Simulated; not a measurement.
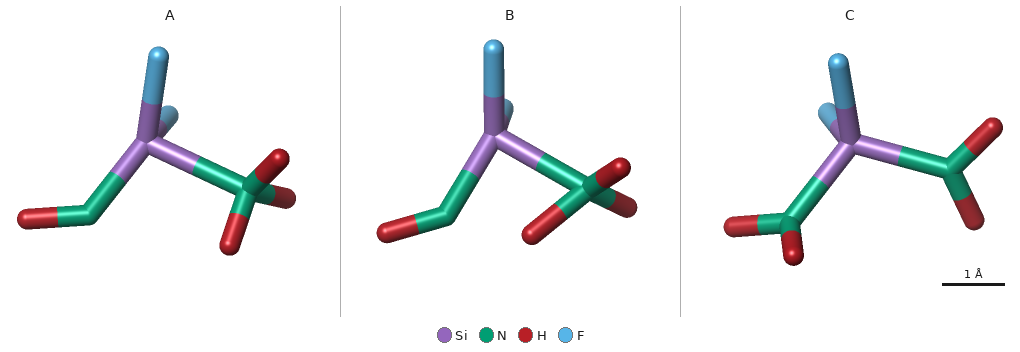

Three geometries of SiN₂H₄F₂: a saddle point and the two minima that it joins, in shuffled order. Style: stick. Shown at a tilt. Sticks join atoms that are closer than about 1.2 times the sum of their covalent radii (a little more with hydrogen).

Stationary points at PBE0-D4/def2-TZVP, single-point energies with CCSD(T)/CBS, PBE-QIDH, PBE0-D4, CAM-B3LYP-D4, B3LYP-D4, r2SCAN-D4 (def2-TZVPP where no basis is named). The energies are electronic, without zero-point or thermal terms, and both ends are the minima reached downhill from the saddle, with any fragments still in contact. CCSD(T)/CBS stands for a frozen-core estimate: MP2 correlation extrapolated from def2-TZVPP and def2-QZVPP, CCSD(T) minus MP2 from the smaller set.

**Identify the saddle point and describe the reaction.**

Frame B is the saddle point. From C over the saddle to A, a bond forms: H–N (3.05 → 1.21 → 1.02 Å). A bond breaks: H–N (1.01 → 1.46 → 2.39 Å). The saddle has one imaginary mode, 1301i cm⁻¹. With CCSD(T)/CBS the barrier is 56.1 kcal/mol from C and 10.3 kcal/mol from A, and A lies 45.8 kcal/mol above C.

```tsv
level	barrier from C (kcal/mol)	barrier from A (kcal/mol)	A less C (kcal/mol)
CCSD(T)/CBS	56.1	10.3	45.8
PBE-QIDH	55.8	8.6	47.1
PBE0-D4	53.3	7.6	45.6
CAM-B3LYP-D4	56.6	9.3	47.3
B3LYP-D4	55.2	9.6	45.6
r2SCAN-D4	52.8	7.7	45.1
```

Against CCSD(T)/CBS, PBE-QIDH comes closest on the barrier from C (−0.3 kcal/mol) and r2SCAN-D4 misses most (−3.3 kcal/mol).

Time and hardware: 18 of the runs behind this (inputs of 9 atoms) took 1.6 to 95 s of wall time each (median 2.3 s), on 4 threads of Arm Neoverse V2. Of these: B3LYP-D4/def2-TZVPP (3 runs), 1.6 to 2 s each; PBE0-D4/def2-TZVPP (3 runs), 1.7 to 2.2 s each; r2SCAN-D4/def2-TZVPP (3 runs), 2.2 to 3.2 s each; PBE0-D4/def2-TZVP vibrational analysis (3 runs), 48 to 95 s each. This isn't a like-for-like benchmark. The hosts were shared, so the times are rough. The program was a development build.
